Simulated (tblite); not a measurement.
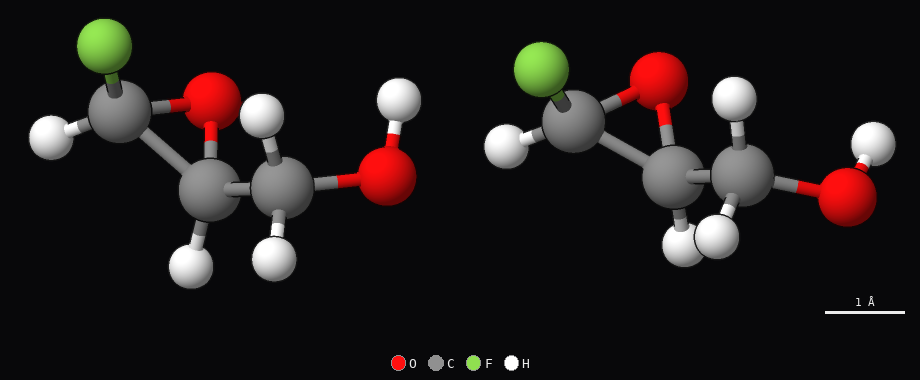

Two geometries of C3H5FO2, drawn at one scale. One is the start of a relaxation, the other its converged end. A ball-and-stick model, seen at a tilt.

Level of theory: tblite 0.8.0, GFN2-xTB geometry optimisation, gas phase. 

> Which one is relaxed?

The right one is the relaxed one. Over 64 geometry steps the energy falls by 9.82 kcal/mol. The atom that moves furthest after the best rigid fit is an H atom (0.66 Å). Largest moves by element: H 0.66 Å, F 0.42 Å, O 0.33 Å, C 0.17 Å. Some distances before and after: C–C 1.527 → 1.462 Å, C–O 1.398 → 1.365 Å, H–O 0.994 → 0.965 Å, C–C 1.491 → 1.517 Å. Among the angles between lasting bonds that change: C–C–H 114.9° → 124.1°, F–C–H 119.3° → 110.3°, C–C–H 113.3° → 118.6°. Groups turn about C–C by about 30°, C–O by about 25°.

The GFN2-xTB geometry optimisation behind this (11 atoms in its input) took 0.36 s of wall time on one thread of Arm Neoverse N1, with a peak memory of 0.18 GiB. The host was shared, so the time is rough.
